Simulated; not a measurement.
# Ca3Cl2: a trial structure relaxed, part 2 of 3

Where does Ca3Cl2 go from the start given, anti-A-type sesquioxide type (P-3m1, No. 164)?

DFT PBE, scalar-relativistic, plane waves, PAW. The steps go on from the part before.

## (3) Relaxing cell and atoms

input.yaml reads:

```yaml
crystal:
  lattice:
    - [4.626273698, 0.0, 0.0]
    - [-2.313136849, 4.0064705473, 0.0]
    - [0.0, 0.0, 7.1977303982]
  atoms:
    - { symbol: Ca, position: [0.0, 0.0, 0.0] }
    - { symbol: Ca, position: [0.3333333333, 0.6666666667, 0.645] }
    - { symbol: Ca, position: [0.6666666667, 0.3333333333, 0.355] }
    - { symbol: Cl, position: [0.3333333333, 0.6666666667, 0.245] }
    - { symbol: Cl, position: [0.6666666667, 0.3333333333, 0.755] }
basis:
  ecutwfc: 420
kpoints:
  mp_grid: { grid: [12, 12, 6] }
hamiltonian:
  xc: pbe
scf:
  occupations: { method: gaussian, width: 0.1 }
output:
  forces: true
  stress: true
  eigenvalues: true
relax:
  adjacent_minimum: "off"
  f_tol: 0.01
  max_steps: 80
  cell: { stress_tol: 0.05 }
```

Command:

```console
dft run input.yaml --threads 1 --pin off --max-ram 2560MiB --backend cpu --events-out ev --progress --plain --runs-dir out
```

Log:

```text
Warning: RAYON_NUM_THREADS=1 ignored (pool sized by the plan → 1); use --threads N
Engine: dft, x86_64-unknown-linux-gnu
Pseudopotentials: kind: paw
Pseudopotential: Ca, paw, valence charge 10, recommended cutoff 420 eV (normal), Ca.paw
Pseudopotential: Cl, paw, valence charge 7, recommended cutoff 420 eV (normal), Cl.paw
Functional definition: PBE
  parameter kappa = 0.804
  parameter beta = 0.06672455060314922
  exchange = pbe_x(kappa = kappa, mu = beta*pi^2/3)
  correlation = pbe_c(beta = beta)
Crystal: 5 atoms, lattice volume = 133.410 Å³
Basis set: ecut = 420 eV, 2647 PW (Γ), exchange–correlation on 64×64×100 points (8 copies of the dense FFT grid, shifted against one another)
Bands: 27, of which v1, the nominal top of the filled ones, is band 22 counted from 1 (21 counted from 0)
Symmetry: 12 space group operations
Space group: P-3m1 (ITA 164), of the structure as read, at distance tolerance 5.1e-5 Å
k-points: 100 of 864
Non-local potential: Ca, projectors of the file, l = 0: 3, l = 1: 2, l = 2: 2
Non-local potential: Cl, projectors of the file, l = 0: 2, l = 1: 2, l = 2: 2
PAW form: soft (Blöchl's): semilocal exchange-correlation on the pseudo side does not see the compensation charge
PAW one-centre angular grid: Ca, 110 points (default); XC on 64 Gauss nodes
PAW one-centre angular grid: Cl, 110 points (default); XC on 64 Gauss nodes
Initial density: superposition of atomic densities (neutral atoms: chi_scale 0, normalization atom), corrected by the library's trained network
Initial wavefunctions: pseudopotential atomic-orbital guess
Functional: x = pbe(κ = 0.804, μ = 0.2195149727645171), c = pbe(β = 0.06672455060314922)
SCF iter   1: F=—  HF=-7613.386824 eV  |F-HF|=—  |Δ(HF+E_count)|=         —  Δρ=4.19e-3  dr2=4.12e-2  ethr=1.77e-3  ⟨swp⟩=8.2  Hψ=13892  notcnv=0
preconditioner: auto → Kerker (q_TF=auto, 2.268 Å⁻¹)  [metal: Δε(μ)=0.003 eV  Ē_g=6.199 eV  σ=0.100 eV  W_gap=0.02  n_scr=22 (ndim 8)  ℏωp=12.9 eV  f_vac=0.000  D(μ)=8.92/eV (n_scr^D=96)]
SCF iter   2: F=—  HF=-7613.384389 eV  |F-HF|=—  |Δ(HF+E_count)|=   2.43e-3  Δρ=2.35e-3  dr2=1.48e-2  ethr=9.37e-5  ⟨swp⟩=1.2  Hψ=3551  notcnv=0
SCF iter   3: F=—  HF=-7613.384364 eV  |F-HF|=—  |Δ(HF+E_count)|=   2.47e-5  Δρ=7.79e-4  dr2=1.61e-3  ethr=3.37e-5  ⟨swp⟩=2.4  Hψ=3267  notcnv=0
SCF iter   4: F=—  HF=-7613.384440 eV  |F-HF|=—  |Δ(HF+E_count)|=   7.59e-5  Δρ=1.85e-4  dr2=9.05e-5  ethr=3.67e-6  ⟨swp⟩=2.9  Hψ=4809  notcnv=0
SCF iter   5: F=—  HF=-7613.384467 eV  |F-HF|=—  |Δ(HF+E_count)|=   2.75e-5  Δρ=6.34e-5  dr2=1.15e-5  ethr=2.06e-7  ⟨swp⟩=2.2  Hψ=3841  notcnv=0
SCF iter   6: F=—  HF=-7613.384467 eV  |F-HF|=—  |Δ(HF+E_count)|=   6.74e-7  Δρ=1.95e-5  dr2=5.85e-7  ethr=2.62e-8  ⟨swp⟩=2.6  Hψ=4718  notcnv=0
SCF iter   7: F=-7613.384467 eV  HF=-7613.384467 eV  |F-HF|=1.86e-8  |Δ(HF+E_count)|=   1.22e-7  Δρ=5.30e-6  dr2=4.18e-8  ethr=2.27e-10  ⟨swp⟩=8.2  Hψ=11896  notcnv=0
SCF 1 converged in 7 iterations: F = -7613.384467 eV  dr2 = 4.18e-8
relax step   1: F+E_penalty+E_count = -7613.38446682 eV  Δ(F+E_penalty+E_count) = +0.000e0 eV  max|allowed force component| = 1.573e-1 eV/Å  Δτ_max = 0.0000 Å  P = +3.687 GPa  Ω = 133.410 Å³  (7 SCF iters, dr2 threshold 1.00e-7 eV, accepted)
[... from here on, the SCF cycles and remarks between the steps are left out ...]
relax step   2: F+E_penalty+E_count = -7613.64527564 eV  Δ(F+E_penalty+E_count) = -2.608e-1 eV  max|allowed force component| = 6.641e-2 eV/Å  Δτ_max = 0.0191 Å  P = +1.907 GPa  Ω = 142.998 Å³  energy of the carried Pulay correction = -3.100e-4 eV  (7 SCF iters, dr2 threshold 5.00e-7 eV, accepted)
relax step   3: F+E_penalty+E_count = -7613.82804308 eV  Δ(F+E_penalty+E_count) = -1.828e-1 eV  max|allowed force component| = 1.763e-1 eV/Å  Δτ_max = 0.0371 Å  P = +1.162 GPa  Ω = 149.820 Å³  energy of the carried Pulay correction = -5.179e-4 eV  (7 SCF iters, dr2 threshold 5.00e-7 eV, accepted)
relax step   4: F+E_penalty+E_count = -7614.03511326 eV  Δ(F+E_penalty+E_count) = -2.071e-1 eV  max|allowed force component| = 3.419e-1 eV/Å  Δτ_max = 0.0992 Å  P = +1.035 GPa  Ω = 155.518 Å³  energy of the carried Pulay correction = -6.840e-4 eV  (8 SCF iters, dr2 threshold 5.00e-7 eV, accepted)
relax step   5: F+E_penalty+E_count = -7614.26848165 eV  Δ(F+E_penalty+E_count) = -2.334e-1 eV  max|allowed force component| = 3.399e-1 eV/Å  Δτ_max = 0.1546 Å  P = +0.779 GPa  Ω = 161.955 Å³  energy of the carried Pulay correction = -8.641e-4 eV  (8 SCF iters, dr2 threshold 5.00e-7 eV, accepted)
relax step   6: F+E_penalty+E_count = -7614.46930146 eV  Δ(F+E_penalty+E_count) = -2.008e-1 eV  max|allowed force component| = 3.354e-1 eV/Å  Δτ_max = 0.1950 Å  P = +0.531 GPa  Ω = 168.385 Å³  energy of the carried Pulay correction = -1.036e-3 eV  (8 SCF iters, dr2 threshold 5.00e-7 eV, accepted)
relax step   7: F+E_penalty+E_count = -7614.70030761 eV  Δ(F+E_penalty+E_count) = -2.310e-1 eV  max|allowed force component| = 4.214e-1 eV/Å  Δτ_max = 0.1972 Å  P = +0.566 GPa  Ω = 173.626 Å³  energy of the carried Pulay correction = -1.172e-3 eV  (9 SCF iters, dr2 threshold 5.00e-7 eV, accepted)
relax step   8: F+E_penalty+E_count = -7614.98392324 eV  Δ(F+E_penalty+E_count) = -2.836e-1 eV  max|allowed force component| = 4.563e-1 eV/Å  Δτ_max = 0.1953 Å  P = +0.602 GPa  Ω = 178.468 Å³  energy of the carried Pulay correction = -1.293e-3 eV  (9 SCF iters, dr2 threshold 5.00e-7 eV, accepted)
relax step   9: F+E_penalty+E_count = -7615.18536971 eV  Δ(F+E_penalty+E_count) = -2.014e-1 eV  max|allowed force component| = 1.809e-1 eV/Å  Δτ_max = 0.1964 Å  P = +0.068 GPa  Ω = 183.617 Å³  energy of the carried Pulay correction = -1.417e-3 eV  (10 SCF iters, dr2 threshold 5.00e-7 eV, accepted)
relax step  10: F+E_penalty+E_count = -7615.30204327 eV  Δ(F+E_penalty+E_count) = -1.167e-1 eV  max|allowed force component| = 7.423e-2 eV/Å  Δτ_max = 0.0261 Å  P = -0.601 GPa  Ω = 184.273 Å³  energy of the carried Pulay correction = -1.433e-3 eV  (8 SCF iters, dr2 threshold 5.00e-7 eV, accepted)
relax step  11: F+E_penalty+E_count = -7615.37305528 eV  Δ(F+E_penalty+E_count) = -7.101e-2 eV  max|allowed force component| = 1.898e-1 eV/Å  Δτ_max = 0.0223 Å  P = -0.505 GPa  Ω = 178.392 Å³  energy of the carried Pulay correction = -1.291e-3 eV  (8 SCF iters, dr2 threshold 5.00e-7 eV, accepted)
relax step  12: F+E_penalty+E_count = -7615.39734793 eV  Δ(F+E_penalty+E_count) = -2.429e-2 eV  max|allowed force component| = 3.037e-2 eV/Å  Δτ_max = 0.0553 Å  P = +0.121 GPa  Ω = 172.147 Å³  energy of the carried Pulay correction = -1.134e-3 eV  (8 SCF iters, dr2 threshold 5.00e-7 eV, accepted)
relax step  13: F+E_penalty+E_count = -7615.39507382 eV  Δ(F+E_penalty+E_count) = +2.274e-3 eV  max|allowed force component| = 2.270e-2 eV/Å  Δτ_max = 0.0167 Å  P = -0.295 GPa  Ω = 172.339 Å³  energy of the carried Pulay correction = -1.139e-3 eV  (7 SCF iters, dr2 threshold 1.60e-7 eV, rejected (line search))
relax step  14: F+E_penalty+E_count = -7615.39819459 eV  Δ(F+E_penalty+E_count) = -8.467e-4 eV  max|allowed force component| = 1.243e-2 eV/Å  Δτ_max = 0.0087 Å  P = +0.003 GPa  Ω = 172.070 Å³  energy of the carried Pulay correction = -1.132e-3 eV  (10 SCF iters, accepted)
relax step  15: F+E_penalty+E_count = -7615.39823571 eV  Δ(F+E_penalty+E_count) = -4.112e-5 eV  max|allowed force component| = 5.048e-3 eV/Å  Δτ_max = 0.0026 Å  P = -0.007 GPa  Ω = 172.052 Å³  energy of the carried Pulay correction = -1.131e-3 eV  (6 SCF iters, dr2 threshold 9.66e-9 eV, accepted)
relax step  16: F+E_penalty+E_count = -7615.60064274 eV  Δ(F+E_penalty+E_count) = -2.024e-1 eV  max|allowed force component| = 3.158e-2 eV/Å  Δτ_max = 0.0000 Å  P = +1.259 GPa  Ω = 172.052 Å³  stress off target by 3.41e0 GPa  SCF on the basis re-selected at this cell (its energy is not comparable with the rows above)  (9 SCF iters)
relax step  17: F+E_penalty+E_count = -7615.68921090 eV  Δ(F+E_penalty+E_count) = -8.857e-2 eV  max|allowed force component| = 3.863e-2 eV/Å  Δτ_max = 0.0224 Å  P = +1.143 GPa  Ω = 171.589 Å³  energy of the carried Pulay correction = +1.525e-5 eV  (7 SCF iters, dr2 threshold 5.00e-7 eV, accepted)
relax step  18: F+E_penalty+E_count = -7615.79627164 eV  Δ(F+E_penalty+E_count) = -1.071e-1 eV  max|allowed force component| = 7.289e-2 eV/Å  Δτ_max = 0.0487 Å  P = +1.129 GPa  Ω = 169.846 Å³  energy of the carried Pulay correction = +6.903e-5 eV  (8 SCF iters, dr2 threshold 5.00e-7 eV, accepted)
relax step  19: F+E_penalty+E_count = -7615.90621747 eV  Δ(F+E_penalty+E_count) = -1.099e-1 eV  max|allowed force component| = 8.623e-2 eV/Å  Δτ_max = 0.0555 Å  P = +1.066 GPa  Ω = 168.724 Å³  energy of the carried Pulay correction = +1.023e-4 eV  (8 SCF iters, dr2 threshold 5.00e-7 eV, accepted)
relax step  20: F+E_penalty+E_count = -7616.01119028 eV  Δ(F+E_penalty+E_count) = -1.050e-1 eV  max|allowed force component| = 3.298e-2 eV/Å  Δτ_max = 0.0515 Å  P = +0.774 GPa  Ω = 169.993 Å³  energy of the carried Pulay correction = +6.649e-5 eV  (7 SCF iters, dr2 threshold 5.00e-7 eV, accepted)
relax step  21: F+E_penalty+E_count = -7616.09408024 eV  Δ(F+E_penalty+E_count) = -8.289e-2 eV  max|allowed force component| = 4.437e-2 eV/Å  Δτ_max = 0.0373 Å  P = +0.539 GPa  Ω = 170.825 Å³  energy of the carried Pulay correction = +4.243e-5 eV  (7 SCF iters, dr2 threshold 5.00e-7 eV, accepted)
relax step  22: F+E_penalty+E_count = -7616.15135898 eV  Δ(F+E_penalty+E_count) = -5.728e-2 eV  max|allowed force component| = 3.576e-2 eV/Å  Δτ_max = 0.0574 Å  P = +0.471 GPa  Ω = 172.213 Å³  energy of the carried Pulay correction = +1.027e-7 eV  (8 SCF iters, dr2 threshold 5.00e-7 eV, accepted)
relax step  23: F+E_penalty+E_count = -7616.15460123 eV  Δ(F+E_penalty+E_count) = -3.242e-3 eV  max|allowed force component| = 1.412e-1 eV/Å  Δτ_max = 0.0439 Å  P = -0.077 GPa  Ω = 173.494 Å³  energy of the carried Pulay correction = -4.069e-5 eV  (7 SCF iters, dr2 threshold 5.00e-7 eV, accepted)
relax step  24: F+E_penalty+E_count = -7616.10890729 eV  Δ(F+E_penalty+E_count) = +4.569e-2 eV  max|allowed force component| = 3.048e-1 eV/Å  Δτ_max = 0.1152 Å  P = -0.794 GPa  Ω = 188.935 Å³  energy of the carried Pulay correction = -6.979e-4 eV  (8 SCF iters, dr2 threshold 5.00e-7 eV, rejected (line search))
relax step  25: F+E_penalty+E_count = -7616.18118306 eV  Δ(F+E_penalty+E_count) = -2.658e-2 eV  max|allowed force component| = 5.900e-2 eV/Å  Δτ_max = 0.0624 Å  P = -0.057 GPa  Ω = 175.202 Å³  energy of the carried Pulay correction = -9.878e-5 eV  (12 SCF iters, accepted)
relax step  26: F+E_penalty+E_count = -7616.18358681 eV  Δ(F+E_penalty+E_count) = -2.404e-3 eV  max|allowed force component| = 1.658e-2 eV/Å  Δτ_max = 0.0340 Å  P = +0.028 GPa  Ω = 176.387 Å³  energy of the carried Pulay correction = -1.410e-4 eV  (7 SCF iters, dr2 threshold 2.18e-7 eV, accepted)
relax step  27: F+E_penalty+E_count = -7616.18366529 eV  Δ(F+E_penalty+E_count) = -7.848e-5 eV  max|allowed force component| = 7.783e-4 eV/Å  Δτ_max = 0.0029 Å  P = +0.000 GPa  Ω = 176.341 Å³  energy of the carried Pulay correction = -1.393e-4 eV  (5 SCF iters, dr2 threshold 1.72e-8 eV, accepted)
relax step  28: F+E_penalty+E_count = -7616.20852002 eV  Δ(F+E_penalty+E_count) = -2.485e-2 eV  max|allowed force component| = 4.175e-4 eV/Å  Δτ_max = 0.0000 Å  P = +0.200 GPa  Ω = 176.341 Å³  stress off target by 5.60e-1 GPa  SCF on the basis re-selected at this cell (its energy is not comparable with the rows above)  (8 SCF iters)
relax step  29: F+E_penalty+E_count = -7616.21714104 eV  Δ(F+E_penalty+E_count) = -8.621e-3 eV  max|allowed force component| = 1.492e-2 eV/Å  Δτ_max = 0.0338 Å  P = +0.052 GPa  Ω = 179.223 Å³  energy of the carried Pulay correction = -9.031e-5 eV  (7 SCF iters, dr2 threshold 5.00e-7 eV, accepted)
relax step  30: F+E_penalty+E_count = -7616.21995232 eV  Δ(F+E_penalty+E_count) = -2.811e-3 eV  max|allowed force component| = 2.152e-3 eV/Å  Δτ_max = 0.0317 Å  P = +0.033 GPa  Ω = 181.402 Å³  energy of the carried Pulay correction = -1.649e-4 eV  (7 SCF iters, dr2 threshold 9.67e-8 eV, accepted)
relax step  31: F+E_penalty+E_count = -7616.22079799 eV  Δ(F+E_penalty+E_count) = -8.457e-4 eV  max|allowed force component| = 8.044e-3 eV/Å  Δτ_max = 0.0171 Å  P = +0.012 GPa  Ω = 182.563 Å³  energy of the carried Pulay correction = -2.065e-4 eV  (7 SCF iters, dr2 threshold 3.56e-8 eV, accepted)
relax step  32: F+E_penalty+E_count = -7616.22107233 eV  Δ(F+E_penalty+E_count) = -2.743e-4 eV  max|allowed force component| = 1.823e-3 eV/Å  Δτ_max = 0.0177 Å  P = +0.011 GPa  Ω = 183.781 Å³  energy of the carried Pulay correction = -2.523e-4 eV  (10 SCF iters, accepted)
relax step  33: F+E_penalty+E_count = -7616.22108918 eV  Δ(F+E_penalty+E_count) = -1.686e-5 eV  max|allowed force component| = 2.252e-3 eV/Å  Δτ_max = 0.0081 Å  P = +0.002 GPa  Ω = 184.399 Å³  energy of the carried Pulay correction = -2.764e-4 eV  (9 SCF iters, accepted)
relax step  34: F+E_penalty+E_count = -7616.22137496 eV  Δ(F+E_penalty+E_count) = -2.858e-4 eV  max|allowed force component| = 2.303e-3 eV/Å  Δτ_max = 0.0000 Å  P = +0.001 GPa  Ω = 184.399 Å³  stress off target by 1.03e-2 GPa  SCF on the basis re-selected at this cell (its energy is not comparable with the rows above)  (5 SCF iters)
basis re-selected at this cell: Δ(F+E_penalty+E_count) = -2.858e-4 eV, ΔP = -0.001 GPa vs the last step (what re-selecting the basis moved, of the pressure what is left beyond the Pulay correction that the steps carried, after the strain that the cell walked since its last selection, with what the two solves' SCF thresholds leave and, on support functions, any second-order correction that the steps lacked; it is no measure of the basis error at this ecutwfc). This SCF's stress stands 1.03e-2 GPa from its target on what of the cell is left free (relax.cell.stress_tol is 5.00e-2 GPa) and its largest allowed force component is 2.30e-3 eV/Å (relax.f_tol is 1.00e-2 eV/Å): within both
SCF converged after 5 iterations
Free energy (F): -7616.221375 eV
Harris-Foulkes:  -7616.221375 eV  (|F-HF|=1.27e-11)
Internal energy: -7616.207346 eV  (E = F + TS)
E sigma→0 (E₀):  -7616.214360 eV
Entropy (-TS):   -0.014029 eV (-2.806 meV/atom)
Fermi energy:    4.704961 eV
--- Per-component energies (eV) ---
  E_band       = -603.269657
  E_kinetic    = 1151.067114
  E_local      = -3381.166028  (includes V_loc(G=0)·N_el)
  E_nonlocal   = 247.351714
  E_hartree    = 1160.572605
  E_xc         = -623.831747
  E_vxc        = -754.629729  (∫ρ·V_xc dr)
  E_paw        = -3893.343062  (= ΣΔE_a)
  E_vpaw       = -187.038019  (= ΣTr[D̂ρ^β])
  E_aug_tail   = 0.000163  (compensation charges beyond the density's cutoff)
  E_ewald      = -2276.858105
  E_smearing   = -0.014029  (= −TS)
  E_closure    = -0.000000  (closes the sum)
  Σ components = -7616.221375   (vs F -7616.221375, Δ=0.00e0)
--- Forces (eV/Å), atoms counted from 1 ---
  atom   1  Ca    -0.00000000    -0.00000000     0.00000000
  atom   2  Ca     0.00000000    -0.00000000    -0.00230291
  atom   3  Ca     0.00000000     0.00000000     0.00230291
  atom   4  Cl     0.00000000     0.00000000    -0.00082298
  atom   5  Cl     0.00000000    -0.00000000     0.00082298
  max |Σ_I F_I| component: 9.25e-18 eV/Å
--- Stress (GPa, compression-positive) ---
       -0.002985       0.000000       0.000000
        0.000000      -0.002985      -0.000000
        0.000000      -0.000000       0.010338
  P = ⅓ Tr σ = 0.0015 GPa (0.015 kbar)
--- Band table (eV; the first three rows and the last of 100) ---
  k-point 0: bands = ["-37.7041", "-37.7040", "-37.5090", "-18.7061", "-18.7008", "-18.6832", "-18.6832", "-18.6831", "-18.6831", "-18.4635", "-18.4635", "-18.4429", "-12.2686", "-12.2324", "-1.0521", "-0.7105", "-0.2295", "-0.2295", "-0.2071", "-0.2071", "1.4647", "3.2978", "4.6708", "6.5560", "6.7409", "6.7409", "6.9444"]
[... 3 lines left out ...]
--- Relaxed structure (31 steps of the walk, 29 accepted, 3 SCFs on fresh bases) ---
  F+E_penalty+E_count = -7616.22137496 eV   max|allowed force component| = 2.303e-3 eV/Å   (the final SCF, on the basis selected at the relaxed cell)
  cell:  # Å, volume = 184.3994 Å³
    - [4.021955598598058, 0.0, 0.0]
    - [-2.010977799299029, 3.4831157212789674, -1.1124414816514861e-32]
    - [0.0, -1.9985305705216838e-32, 13.162983634156463]
  atoms:
    - { symbol: Ca, position: [3.8527562476402065e-34, 9.614097603580096e-35, 6.025244695225819e-19] }
    - { symbol: Ca, position: [0.3333333333333333, 0.6666666666666666, 0.7541418973400095] }
    - { symbol: Ca, position: [0.6666666666666666, 0.3333333333333333, 0.24585810265999042] }
    - { symbol: Cl, position: [0.3333333333333333, 0.6666666666666666, 0.35793412022514154] }
    - { symbol: Cl, position: [0.6666666666666666, 0.3333333333333333, 0.6420658797748587] }
```

Wall time 7 min (1 thread of Intel Xeon 6975P-C (Granite Rapids), shared host); peak memory 0.68 GiB.

The steps of the relaxation:

| step | energy from step 1 (eV/cell) | largest force component (eV/Å) | pressure (GPa) | volume (Å³) |
| --- | --- | --- | --- | --- |
| 1 | 0.0000 | 0.1573 | 3.69 | 133.41 |
| 2 | -0.2608 | 0.0664 | 1.91 | 143.00 |
| 3 | -0.4436 | 0.1763 | 1.16 | 149.82 |
| 4 | -0.6506 | 0.3419 | 1.03 | 155.52 |
| 5 | -0.8840 | 0.3399 | 0.78 | 161.96 |
| 6 | -1.0848 | 0.3354 | 0.53 | 168.39 |
| 7 | -1.3158 | 0.4214 | 0.57 | 173.63 |
| 8 | -1.5995 | 0.4563 | 0.60 | 178.47 |
| 9 | -1.8009 | 0.1809 | 0.07 | 183.62 |
| 10 | -1.9176 | 0.0742 | -0.60 | 184.27 |
| 11 | -1.9886 | 0.1898 | -0.50 | 178.39 |
| 12 | -2.0129 | 0.0304 | 0.12 | 172.15 |
| 13 | -2.0106 | 0.0227 | -0.29 | 172.34 |
| 14 | -2.0137 | 0.0124 | 0.00 | 172.07 |
| 15 | -2.0138 | 0.0050 | -0.01 | 172.05 |
| 16 | -2.2162 | 0.0316 | 1.26 | 172.05 |
| 17 | -2.3047 | 0.0386 | 1.14 | 171.59 |
| 18 | -2.4118 | 0.0729 | 1.13 | 169.85 |
| 19 | -2.5217 | 0.0862 | 1.07 | 168.72 |
| 20 | -2.6267 | 0.0330 | 0.77 | 169.99 |
| 21 | -2.7096 | 0.0444 | 0.54 | 170.82 |
| 22 | -2.7669 | 0.0358 | 0.47 | 172.21 |
| 23 | -2.7701 | 0.1412 | -0.08 | 173.49 |
| 24 | -2.7244 | 0.3048 | -0.79 | 188.93 |
| 25 | -2.7967 | 0.0590 | -0.06 | 175.20 |
| 26 | -2.7991 | 0.0166 | 0.03 | 176.39 |
| 27 | -2.7992 | 0.0008 | 0.00 | 176.34 |
| 28 | -2.8241 | 0.0004 | 0.20 | 176.34 |
| 29 | -2.8327 | 0.0149 | 0.05 | 179.22 |
| 30 | -2.8355 | 0.0022 | 0.03 | 181.40 |
| 31 | -2.8363 | 0.0080 | 0.01 | 182.56 |
| 32 | -2.8366 | 0.0018 | 0.01 | 183.78 |
| 33 | -2.8366 | 0.0023 | 0.00 | 184.40 |
| 34 | -2.8369 | 0.0023 | 0.00 | 184.40 |

Step 1 is the start. Steps 16, 28, 34 each repeat the geometry before them on a plane-wave basis chosen anew, so the energy can jump there without any move. Steps 13, 24 were tried and not accepted.

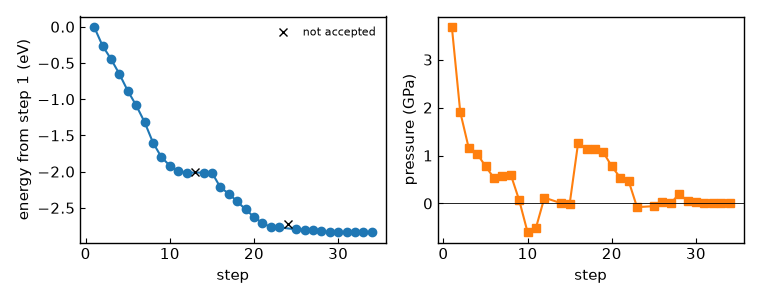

Energy and pressure along the relaxation.

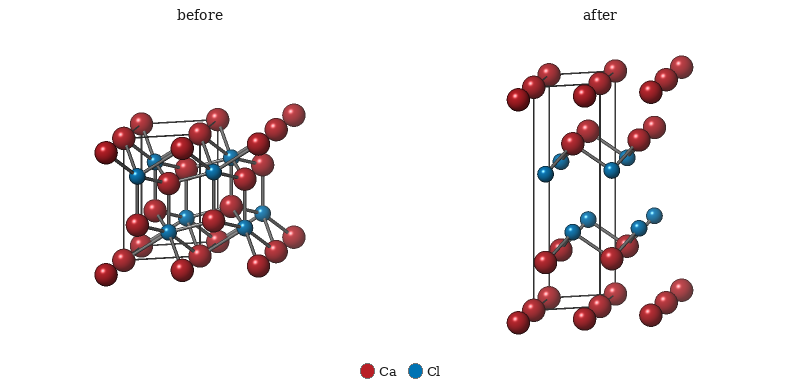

The structure before (left) and after (right) the relaxation, drawn at the same scale.

|  | before | after | change |
| --- | --- | --- | --- |
| a (Å) | 4.626 | 4.022 | -13.1 % |
| b (Å) | 4.626 | 4.022 | -13.1 % |
| c (Å) | 7.198 | 13.163 | +82.9 % |
| volume (Å³/atom) | 26.68 | 36.88 | +38.2 % |
| shortest distance (Å) | 2.786 | 2.751 | -1.2 % |
| space group (0.01 Å) | P-3m1 | P-3m1 | same |

The run keeps the 12 symmetry operations of the start, so it could not have lowered the symmetry.

(Continued in part 3 of 3.)
